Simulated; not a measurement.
# Geometry relaxation of BH3O3 (part 1 of 2)

BH3O3, SMILES OB(O)O, computed with CCSD(T)/cc-pVDZ, RHF.

The geometry comes from this level: PBE0-D4/def2-TZVP. Figures and captions count atoms from 1; the log counts them from 0 in places.

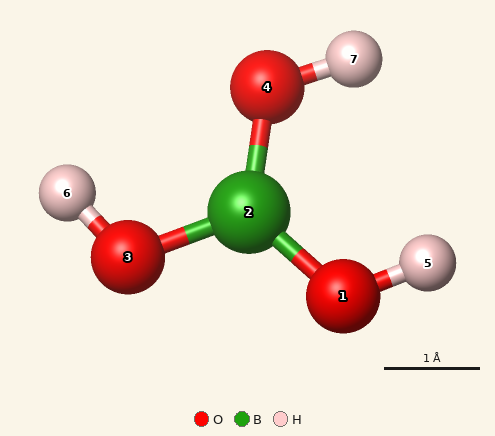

Figure 1. The starting structure (ball-and-stick view, seen at a tilt; atoms are numbered from 1 in the order of the input). Bond lengths as drawn: B–O 1.36 to 1.38 Å and H–O 0.96 Å.

Summary

- outcome: converged
- total energy: −251.878466 hartree
- SCF energy: −251.202823 hartree
- MP2 energy: −251.846075 hartree
- CCSD energy: −251.863756 hartree
- correlation energy: −0.675643 hartree
- (T) correction: −0.014710 hartree
- basis functions: 71
- largest force: 0.000 eV/Å
- T1 diagnostic: 0.012
- SCF solution under orbital rotations: stable
- HOMO of the SCF reference: −13.40 eV
- LUMO of the SCF reference: 4.05 eV
- hardware: 1 thread of Arm Neoverse V1, 24 GiB of memory available, shared host
- wall time: 5.4 min
- peak memory: 0.54 GiB

The input
```yaml
crystal:
  periodic: [false, false, false]
  atoms:
    - {symbol: O, position_ang: [-1.109700, 0.802600, 0.321900]}
    - {symbol: B, position_ang: [-0.012200, -0.006800, 0.228700]}
    - {symbol: O, position_ang: [0.501200, -0.469300, 1.400100]}
    - {symbol: O, position_ang: [0.600700, -0.381300, -0.945400]}
    - {symbol: H, position_ang: [-1.457400, 1.118600, -0.511500]}
    - {symbol: H, position_ang: [1.266800, -1.028200, 1.254500]}
    - {symbol: H, position_ang: [0.210500, -0.035700, -1.748300]}
basis:
  gaussian:
    orbitals: cc-pVDZ
correlation:
  method: ccsd_t
accuracy: high
scf:
  omitted_lower_state_checks: [cluster_reference]
relax:
  f_tol: 0.002
output: {orbitals: {seedname: orbitals}}
```

Command:
```bash
dft run in.yaml --threads 1 --pin off --max-ram 3480MiB --events-out events.jsonl --progress --plain --runs-dir runs
```

The program's output
```
The last accepted step is kept in runs//last_step.txt (removed where the run ends without a failure and the disk answers)
Functional definition: HF
  name "HF"
  exchange = exact_x
  correlation = 0
these checks for a lower state are left out or cut short: cluster_reference
1657 factors; integrals over basis functions are off by at most 1.8e-9 eV
mean field evaluation 1: about -6831.6451 eV, gradient 4.7e1 eV
mean field evaluation 2: about -6831.6457 eV, gradient 4.7e1 eV
mean field evaluation 4: about -6835.6110 eV, gradient 2.6e0 eV
mean field evaluation 8: about -6835.6332 eV, gradient 6.9e-5 eV
mean field -6835.63321334 eV, -251.2048872315 hartree, gradient 2.3e-8 eV, S^2 0.000000; 0 other end points of the search recorded, 0 dependent functions left out
4 core orbitals not correlated: weight in the atoms' cores, before any rotation towards them, 1.000 or more for the frozen orbitals, at most 0.000 for the correlated occupied ones
reference -6835.63321334 eV, -251.2048872315 hartree; 12, 12 occupied and 55, 55 virtual orbitals, 1657 factors
second order -17.42414321 eV of doubles, -0.00000000 eV of singles
cycle   1  -17.48433043 eV  change   -6.0e-2 eV  update   8.3e-2
cycle   2  -17.82843831 eV  change   -3.4e-1 eV  update   2.2e-2
cycle   3  -17.92152855 eV  change   -9.3e-2 eV  update   1.2e-2
cycle   4  -17.91295729 eV  change    8.6e-3 eV  update   2.2e-3
cycle   5  -17.91192821 eV  change    1.0e-3 eV  update   8.0e-4
cycle   6  -17.91211050 eV  change   -1.8e-4 eV  update   2.2e-4
cycle   7  -17.91199278 eV  change    1.2e-4 eV  update   6.7e-5
cycle   8  -17.91193981 eV  change    5.3e-5 eV  update   1.8e-5
cycle   9  -17.91193411 eV  change    5.7e-6 eV  update   5.0e-6
cycle  10  -17.91193394 eV  change    1.7e-7 eV  update   1.5e-6
cycle  11  -17.91193238 eV  change    1.6e-6 eV  update   5.1e-7
cycle  12  -17.91193303 eV  change   -6.5e-7 eV  update   2.1e-7
cycle  13  -17.91193316 eV  change   -1.3e-7 eV  update   7.1e-8
cycle  14  -17.91193324 eV  change   -8.1e-8 eV  update   3.3e-8
cycle  15  -17.91193327 eV  change   -2.1e-8 eV  update   2.1e-8
cycle  16  -17.91193330 eV  change   -3.3e-8 eV  update   1.1e-7
cycle  17  -17.91193330 eV  change   9.3e-10 eV  update   2.4e-8
cycle  18  -17.91193331 eV  change   -1.6e-8 eV  update   6.4e-9
cycle  19  -17.91193332 eV  change   -1.3e-9 eV  update   2.0e-9
cycle  20  -17.91193332 eV  change   -1.9e-9 eV  update  5.5e-10
perturbative correction -0.39111180 eV, -0.0143730937 hartree
the calculation of the forces begins
relax step   1: F+E_penalty+E_count = -6853.93625846 eV  Δ(F+E_penalty+E_count) = +0.000e0 eV  max|allowed force component| = 7.151e-1 eV/Å  Δτ_max = 0.0000 Å  (40 SCF iters, accepted)
these checks for a lower state are left out or cut short: starts, cluster_reference, orbital_swaps, neighbouring_geometries, increment
1657 factors; integrals over basis functions are off by at most 1.9e-9 eV
mean field evaluation 16: about -6835.6103 eV, gradient 1.7e-2 eV
mean field -6835.61033273 eV, -251.2040463849 hartree, gradient 1.8e-8 eV, S^2 0.000000; 0 other end points of the search recorded, 0 dependent functions left out
4 core orbitals not correlated: weight in the atoms' cores, before any rotation towards them, 1.000 or more for the frozen orbitals, at most 0.000 for the correlated occupied ones
reference -6835.61033273 eV, -251.2040463849 hartree; 12, 12 occupied and 55, 55 virtual orbitals, 1657 factors
second order -17.46208375 eV of doubles, -0.00000000 eV of singles
cycle   1  -17.51307104 eV  change   -5.1e-2 eV  update   8.4e-2
cycle   2  -17.86165812 eV  change   -3.5e-1 eV  update   2.3e-2
cycle   3  -17.95669464 eV  change   -9.5e-2 eV  update   1.2e-2
cycle   4  -17.94793935 eV  change    8.8e-3 eV  update   2.2e-3
cycle   5  -17.94688667 eV  change    1.1e-3 eV  update   8.3e-4
cycle   6  -17.94707591 eV  change   -1.9e-4 eV  update   2.3e-4
cycle   7  -17.94695229 eV  change    1.2e-4 eV  update   6.9e-5
cycle   8  -17.94689694 eV  change    5.5e-5 eV  update   1.8e-5
cycle   9  -17.94689075 eV  change    6.2e-6 eV  update   5.2e-6
cycle  10  -17.94689058 eV  change    1.7e-7 eV  update   1.5e-6
cycle  11  -17.94688896 eV  change    1.6e-6 eV  update   5.4e-7
cycle  12  -17.94688964 eV  change   -6.8e-7 eV  update   2.2e-7
cycle  13  -17.94688982 eV  change   -1.8e-7 eV  update   7.4e-8
cycle  14  -17.94688990 eV  change   -8.0e-8 eV  update   3.4e-8
cycle  15  -17.94688993 eV  change   -3.1e-8 eV  update   2.2e-8
cycle  16  -17.94688960 eV  change    3.3e-7 eV  update   1.0e-7
cycle  17  -17.94688960 eV  change   4.7e-11 eV  update   2.1e-8
cycle  18  -17.94688958 eV  change    1.3e-8 eV  update   5.3e-9
cycle  19  -17.94688958 eV  change   5.0e-10 eV  update   1.7e-9
perturbative correction -0.39534846 eV, -0.0145287878 hartree
the calculation of the forces begins
relax step   2: F+E_penalty+E_count = -6853.95257078 eV  Δ(F+E_penalty+E_count) = -1.631e-2 eV  max|allowed force component| = 3.548e-1 eV/Å  Δτ_max = 0.0097 Å  (39 SCF iters, accepted)
these checks for a lower state are left out or cut short: starts, cluster_reference, orbital_swaps, neighbouring_geometries, increment
1657 factors; integrals over basis functions are off by at most 1.9e-9 eV
mean field -6835.57391336 eV, -251.2027079975 hartree, gradient 2.5e-8 eV, S^2 0.000000; 0 other end points of the search recorded, 0 dependent functions left out
4 core orbitals not correlated: weight in the atoms' cores, before any rotation towards them, 1.000 or more for the frozen orbitals, at most 0.000 for the correlated occupied ones
reference -6835.57391336 eV, -251.2027079975 hartree; 12, 12 occupied and 55, 55 virtual orbitals, 1657 factors
second order -17.50650313 eV of doubles, -0.00000000 eV of singles
cycle   1  -17.54701873 eV  change   -4.1e-2 eV  update   8.5e-2
cycle   2  -17.90043486 eV  change   -3.5e-1 eV  update   2.3e-2
cycle   3  -17.99740768 eV  change   -9.7e-2 eV  update   1.2e-2
cycle   4  -17.98845521 eV  change    9.0e-3 eV  update   2.3e-3
cycle   5  -17.98738186 eV  change    1.1e-3 eV  update   8.5e-4
cycle   6  -17.98757864 eV  change   -2.0e-4 eV  update   2.4e-4
cycle   7  -17.98744870 eV  change    1.3e-4 eV  update   7.1e-5
cycle   8  -17.98739098 eV  change    5.8e-5 eV  update   1.9e-5
cycle   9  -17.98738464 eV  change    6.3e-6 eV  update   5.4e-6
cycle  10  -17.98738437 eV  change    2.7e-7 eV  update   1.6e-6
cycle  11  -17.98738266 eV  change    1.7e-6 eV  update   5.6e-7
cycle  12  -17.98738340 eV  change   -7.4e-7 eV  update   2.3e-7
cycle  13  -17.98738358 eV  change   -1.8e-7 eV  update   7.7e-8
cycle  14  -17.98738365 eV  change   -7.2e-8 eV  update   3.5e-8
cycle  15  -17.98738365 eV  change   -1.5e-9 eV  update   2.1e-8
cycle  16  -17.98738387 eV  change   -2.2e-7 eV  update   1.0e-7
cycle  17  -17.98738388 eV  change   -6.8e-9 eV  update   2.1e-8
cycle  18  -17.98738389 eV  change   -9.5e-9 eV  update   5.1e-9
cycle  19  -17.98738389 eV  change   -1.1e-9 eV  update   1.6e-9
perturbative correction -0.40051074 eV, -0.0147184982 hartree
the calculation of the forces begins
relax step   3: F+E_penalty+E_count = -6853.96180799 eV  Δ(F+E_penalty+E_count) = -9.237e-3 eV  max|allowed force component| = 5.959e-2 eV/Å  Δτ_max = 0.0294 Å  (37 SCF iters, accepted)
these checks for a lower state are left out or cut short: starts, cluster_reference, orbital_swaps, neighbouring_geometries, increment
1657 factors; integrals over basis functions are off by at most 2.0e-9 eV
mean field evaluation 32: about -6835.5748 eV, gradient 7.9e-1 eV
mean field -6835.57741182 eV, -251.2028365637 hartree, gradient 1.7e-8 eV, S^2 0.000000; 0 other end points of the search recorded, 0 dependent functions left out
4 core orbitals not correlated: weight in the atoms' cores, before any rotation towards them, 1.000 or more for the frozen orbitals, at most 0.000 for the correlated occupied ones
reference -6835.57741182 eV, -251.2028365637 hartree; 12, 12 occupied and 55, 55 virtual orbitals, 1657 factors
second order -17.50320233 eV of doubles, -0.00000000 eV of singles
cycle   1  -17.54492029 eV  change   -4.2e-2 eV  update   8.5e-2
cycle   2  -17.89781219 eV  change   -3.5e-1 eV  update   2.3e-2
cycle   3  -17.99448810 eV  change   -9.7e-2 eV  update   1.2e-2
cycle   4  -17.98555128 eV  change    8.9e-3 eV  update   2.3e-3
cycle   5  -17.98448353 eV  change    1.1e-3 eV  update   8.5e-4
cycle   6  -17.98467965 eV  change   -2.0e-4 eV  update   2.4e-4
cycle   7  -17.98454986 eV  change    1.3e-4 eV  update   7.1e-5
cycle   8  -17.98449262 eV  change    5.7e-5 eV  update   1.9e-5
cycle   9  -17.98448625 eV  change    6.4e-6 eV  update   5.4e-6
cycle  10  -17.98448600 eV  change    2.4e-7 eV  update   1.6e-6
cycle  11  -17.98448431 eV  change    1.7e-6 eV  update   5.5e-7
cycle  12  -17.98448503 eV  change   -7.2e-7 eV  update   2.3e-7
cycle  13  -17.98448523 eV  change   -2.0e-7 eV  update   7.7e-8
cycle  14  -17.98448531 eV  change   -7.6e-8 eV  update   3.4e-8
cycle  15  -17.98448532 eV  change   -1.6e-8 eV  update   2.1e-8
cycle  16  -17.98448529 eV  change    2.9e-8 eV  update   1.1e-7
cycle  17  -17.98448528 eV  change    1.4e-8 eV  update   2.3e-8
cycle  18  -17.98448528 eV  change  -2.6e-10 eV  update   6.3e-9
cycle  19  -17.98448528 eV  change    2.7e-9 eV  update   2.3e-9
perturbative correction -0.40025021 eV, -0.0147089240 hartree
the calculation of the forces begins
relax step   4: F+E_penalty+E_count = -6853.96214731 eV  Δ(F+E_penalty+E_count) = -3.393e-4 eV  max|allowed force component| = 5.484e-2 eV/Å  Δτ_max = 0.0137 Å  (39 SCF iters, accepted)
these checks for a lower state are left out or cut short: starts, cluster_reference, orbital_swaps, neighbouring_geometries, increment
1657 factors; integrals over basis functions are off by at most 2.0e-9 eV
mean field -6835.57707296 eV, -251.2028241107 hartree, gradient 1.6e-8 eV, S^2 0.000000; 0 other end points of the search recorded, 0 dependent functions left out
4 core orbitals not correlated: weight in the atoms' cores, before any rotation towards them, 1.000 or more for the frozen orbitals, at most 0.000 for the correlated occupied ones
reference -6835.57707296 eV, -251.2028241107 hartree; 12, 12 occupied and 55, 55 virtual orbitals, 1657 factors
second order -17.50377623 eV of doubles, -0.00000000 eV of singles
cycle   1  -17.54524652 eV  change   -4.1e-2 eV  update   8.5e-2
cycle   2  -17.89817387 eV  change   -3.5e-1 eV  update   2.3e-2
cycle   3  -17.99486736 eV  change   -9.7e-2 eV  update   1.2e-2
cycle   4  -17.98593176 eV  change    8.9e-3 eV  update   2.3e-3
cycle   5  -17.98486307 eV  change    1.1e-3 eV  update   8.5e-4
cycle   6  -17.98505955 eV  change   -2.0e-4 eV  update   2.4e-4
cycle   7  -17.98492987 eV  change    1.3e-4 eV  update   7.1e-5
cycle   8  -17.98487262 eV  change    5.7e-5 eV  update   1.9e-5
cycle   9  -17.98486653 eV  change    6.1e-6 eV  update   5.4e-6
cycle  10  -17.98486601 eV  change    5.2e-7 eV  update   1.6e-6
cycle  11  -17.98486449 eV  change    1.5e-6 eV  update   5.5e-7
cycle  12  -17.98486521 eV  change   -7.2e-7 eV  update   2.3e-7
cycle  13  -17.98486536 eV  change   -1.5e-7 eV  update   7.6e-8
cycle  14  -17.98486549 eV  change   -1.2e-7 eV  update   3.5e-8
cycle  15  -17.98486549 eV  change   -2.9e-9 eV  update   2.2e-8
cycle  16  -17.98486571 eV  change   -2.2e-7 eV  update   1.1e-7
cycle  17  -17.98486571 eV  change  -3.4e-10 eV  update   2.5e-8
cycle  18  -17.98486572 eV  change   -1.1e-8 eV  update   6.9e-9
cycle  19  -17.98486572 eV  change   -2.9e-9 eV  update   2.7e-9
cycle  20  -17.98486572 eV  change   -1.4e-9 eV  update  8.6e-10
perturbative correction -0.40029214 eV, -0.0147104648 hartree
the calculation of the forces begins
```
